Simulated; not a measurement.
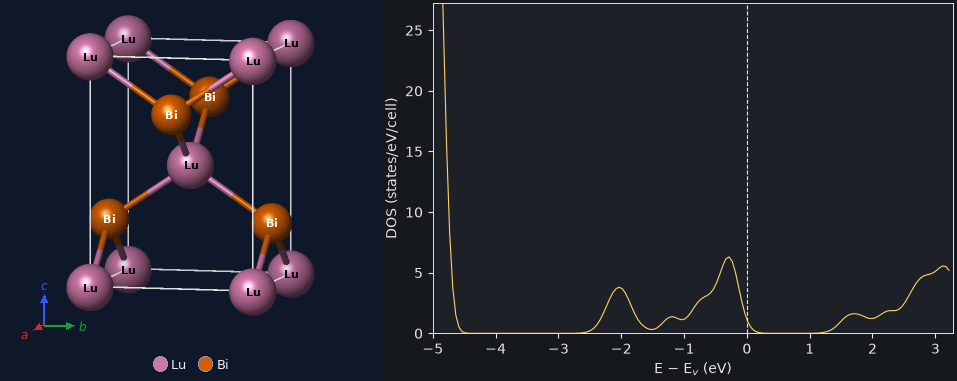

Density of states, beside the structure. Energies are counted from the top of the valence band. The curve is built from the levels of the k mesh with Gaussians 0.3 eV wide, which also blur the band edges.

Input of the run:

```
crystal:
  lattice:
    - [0.0687277717, 3.4623562563, 3.4623562563]
    - [3.4623562563, 0.0687277717, 3.4623562563]
    - [3.5310840279, 3.5310840279, -1.0e-10]
  atoms:
    - { symbol: Lu, position: [0.0044827806, 0.0044827806, -0.0044827806] }
    - { symbol: Bi, position: [0.2455172194, 0.2455172194, 0.2544827806] }
kpoints:
  mp_grid: { grid: [6, 6, 6] }
  band_path:
    path:
      - [0.0, 0.0, 0.0]
      - [-0.5, -0.5, 0.0]
      - [-0.375, -0.375, 0.25]
      - [-0.375, 0.0, 0.375]
      - [0.0, 0.0, 0.5]
      - [-0.5, -0.25, 0.25]
    npoints: 1
hamiltonian:
  xc: pbe
scf:
  occupations: { method: fermi_dirac, width: 0.02 }
  n_extra_bands: 4
output:
  forces: true
  stress: true
  eigenvalues: true
```

Command:
```bash
dft run input.yaml --threads 4 --pin off --max-ram 3686MiB --backend cpu --events-out ev --progress --plain --runs-dir out
```

Q: Metal or insulator, going by the density of states?

A: There is a gap; over the k points computed it is 1.34 eV (direct among those points).

Q: Where is the tallest peak of the filled states in the window?

A: Within the window shown, the tallest peak of the filled states lies 0.3 eV under the valence-band top, at about 6.3 states per eV and cell.

Spin-orbit coupling is left out, which matters for Bi and Lu.

Timing: the PBE single point behind this (2 atoms in its input) took 7 s of wall time on 4 threads of Arm Neoverse N1. The host was shared with other jobs. The program was a development build.
